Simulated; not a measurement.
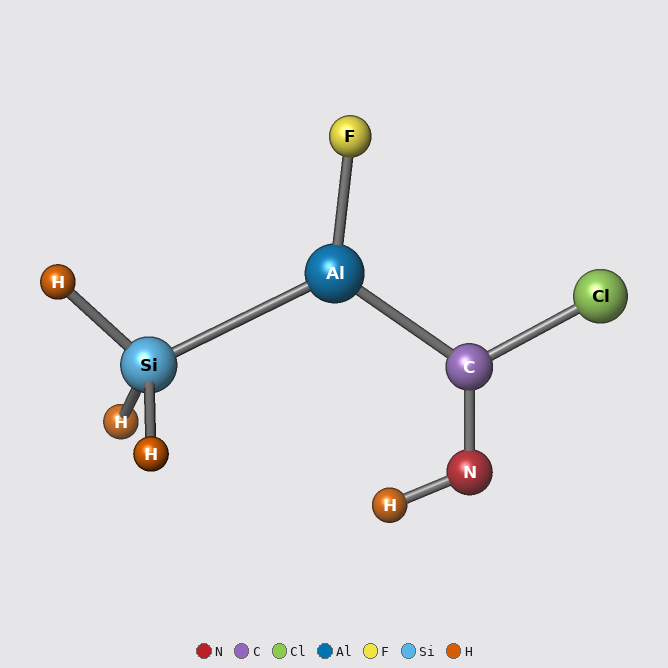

The structure as it stands in the input.

Input:

```yaml
crystal:
  periodic: [false, false, false]
  atoms:
    - {symbol: N, position_ang: [0.040795, -1.353204, -1.962389]}
    - {symbol: C, position_ang: [-0.049366, -0.099473, -1.910963]}
    - {symbol: Cl, position_ang: [-0.162635, 0.759705, -3.442186]}
    - {symbol: Al, position_ang: [-0.075704, 0.996303, -0.264110]}
    - {symbol: F, position_ang: [-0.199899, 2.631127, -0.387384]}
    - {symbol: Si, position_ang: [0.081112, -0.116573, 1.908816]}
    - {symbol: H, position_ang: [0.101878, -1.756744, -1.025555]}
    - {symbol: H, position_ang: [1.351154, -0.891204, 1.990416]}
    - {symbol: H, position_ang: [-1.044571, -1.079624, 2.067195]}
    - {symbol: H, position_ang: [0.040436, 0.858489, 3.029059]}
basis:
  gaussian: {orbitals: "6-31G*"}
hamiltonian: {xc: {name: revPBE}}
md: {timestep: 2 fs, n_steps: 30, ensemble: nve, temperature: 700, initial_velocities: maxwell_boltzmann, seed: 119}
```

Command:

```sh
dft run in.yaml --threads 4 --pin off --events-out ev --progress --plain --max-ram 10444MiB
```

What the program printed (its end):

```
mean field -32298.77358478 eV, -1186.9580363455 hartree, gradient 2.3e-5 eV, S^2 0.000000; 1 other end points of the search recorded, 0 dependent functions left out
the calculation of the forces begins
reference -32298.77364437 eV, -1186.9580385353 hartree; 35, 35 occupied and 75, 75 virtual orbitals, 1280 factors
md step    30: t =    60.00 fs  T =   492.3 K  F+E_penalty+E_count = -32298.77358478 eV  E_kin = 0.509092 eV  conserved = -32298.26449293 eV  (32 SCF iters)
Total energy: -32298.77364437 eV, -1186.9580385353 hartree
Atom 0 at    -0.288586    -1.496618    -1.965796 Å, force    -0.471673    -2.213124     0.950399 eV/Å
Atom 1 at    -0.206784    -0.256378    -1.884647 Å, force     0.019097     2.754036     1.255688 eV/Å
Atom 2 at     0.039581     0.776890    -3.405782 Å, force     0.011394    -0.519625     0.041518 eV/Å
Atom 3 at    -0.178878     1.099115    -0.224894 Å, force     0.019076     0.282635    -0.835400 eV/Å
Atom 4 at    -0.372847     2.800592    -0.491351 Å, force     0.133414    -1.428701     0.333017 eV/Å
Atom 5 at     0.270487    -0.191413     1.888908 Å, force    -0.554390     0.122856    -0.210213 eV/Å
Atom 6 at    -0.479606    -1.951221    -0.996378 Å, force     0.428510     0.821246    -1.565667 eV/Å
Atom 7 at     1.718109    -0.396541     2.154394 Å, force     0.308837    -0.155540    -0.128576 eV/Å
Atom 8 at    -0.434481    -1.531088     1.673841 Å, force     0.270787     0.255005     0.094904 eV/Å
Atom 9 at    -0.269060     0.407051     3.147247 Å, force    -0.165052     0.081212     0.064332 eV/Å
Dipole moment:    -0.029802    -0.175660     0.730749 e Å
```

Self-consistency was reached.

Time and hardware: the run behind this (10 atoms in its input) took 43 s (wall time) on 4 threads of Arm Neoverse V1. The host was shared, and the program was a development build.
